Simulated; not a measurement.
**CH8AlNO3: density, localisation and related maps**

```yaml
atoms:
  - { symbol: Al, position_ang: [-0.5181, -0.7845, -0.2764] }
  - { symbol: O, position_ang: [0.8775, -0.6322, -1.5785] }
  - { symbol: O, position_ang: [-0.1400, -1.8098, 1.0300] }
  - { symbol: O, position_ang: [-1.8983, -0.9638, -1.2743] }
  - { symbol: H, position_ang: [0.8127, 0.3651, -1.1245] }
  - { symbol: N, position_ang: [0.0457, 0.9762, 0.0388] }
  - { symbol: C, position_ang: [0.7808, 1.3811, 1.2296] }
  - { symbol: H, position_ang: [0.5986, -0.6290, -2.4988] }
  - { symbol: H, position_ang: [-0.1928, -2.7613, 0.9981] }
  - { symbol: H, position_ang: [-2.7384, -1.2845, -0.9560] }
  - { symbol: H, position_ang: [-0.5926, 1.7049, -0.2527] }
  - { symbol: H, position_ang: [0.1236, 1.5914, 2.0808] }
  - { symbol: H, position_ang: [1.3918, 2.2715, 1.0475] }
  - { symbol: H, position_ang: [1.4496, 0.5750, 1.5366] }
```

A transition-state structure; geometry: PBE0-D4/def2-TZVP.

Level of theory: RKS PBE0-D4/def2-TZVPP.

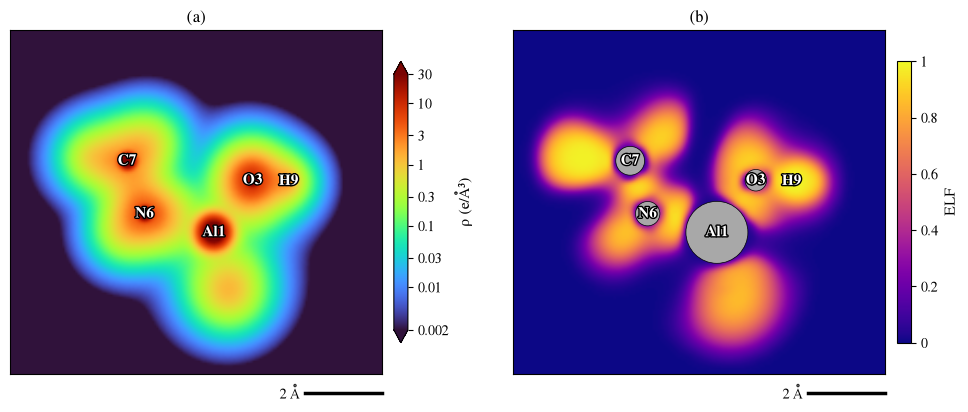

Figure 1. (a) electron density; (b) electron localisation function on the plane of atoms Al1, N6 and C7. Grey discs cover the atomic cores in the ELF map.

Question: Interpret the plot.

Answer:
- Atoms in the plane: Al, O, N, C and H.
- C–N (1.46 Å): the density is about 1.9 e/Å³ at the midpoint; the ELF peaks at about 0.90 between the atoms (localised, covalent bonding).
- Al–O (1.70 Å): ρ at the midpoint is about 0.89 e/Å³; the ELF peaks at about 0.90 in the valence shell of O, 0.6 Å from its nucleus, and is about 0.50 at the midpoint.
- Al–N (1.88 Å): the density is about 0.73 e/Å³ at the midpoint; the ELF peaks at about 0.95 between the atoms: a polar covalent bond.
- O–H (0.95 Å): ρ is about 3.8 e/Å³ halfway; the ELF climbs to about 1 towards the hydrogen, as it does in any bond to H; a covalent bond by its length.
- The ELF also peaks beside O4 and O3, away from the bonds: lone-pair regions.

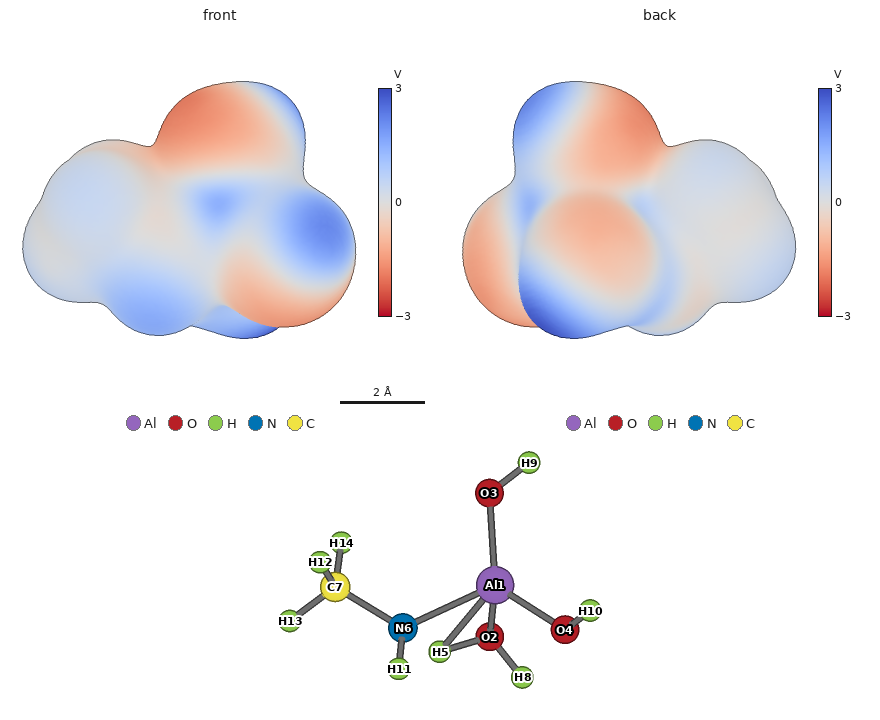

Figure 2. The molecular electrostatic potential painted on the density surface at 0.002 e/bohr³, seen from the front and from behind; the colour scale runs from red (negative) to blue (positive). The bare structure is drawn below in the same view.

Question: Describe the electrostatic potential map.

Answer: The most negative region (about −1.8 V) lies over O3, the most positive (about +2.7 V) over H8. O3 is a likely acceptor of a hydrogen bond.

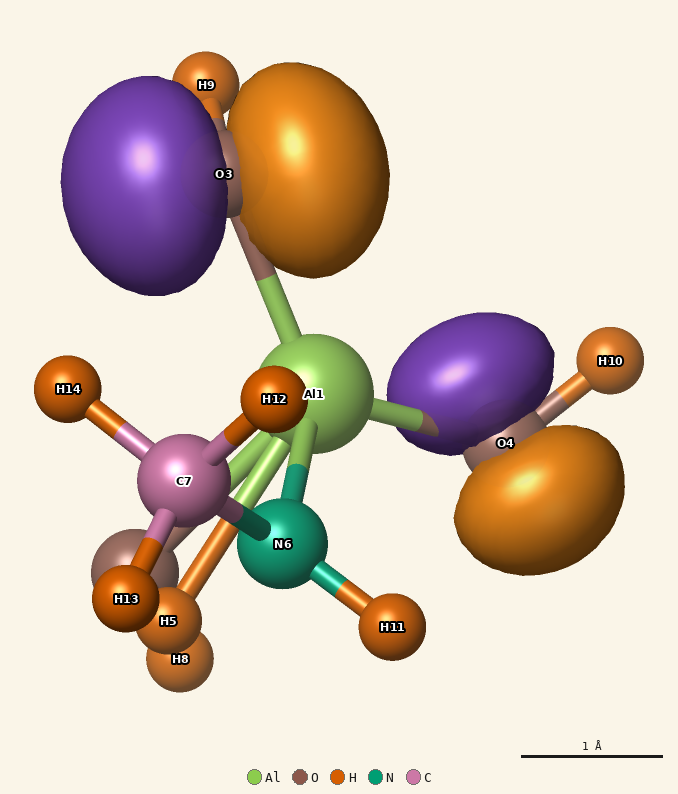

Figure 3. The HOMO−1 at ±0.2 Å⁻³ᐟ² (orange and purple are the two phases), seen at an oblique angle.

Question: Where does this orbital lie, and at what energy?

Answer: Its weight (Hirshfeld) is mainly on O3 (about 55 %) and O4 (about 25 %). Its energy is −8.32 eV.

The PBE0-D4/def2-TZVPP run behind this (14 atoms in its input) took 5.5 s of wall time on 8 threads of Intel Xeon at 2.5 GHz. Command: `dft run in.yaml --threads 8 --pin off --events-out ev --progress --plain --max-ram 19148MiB`. The host was shared, so the time is rough. The program was a development build.
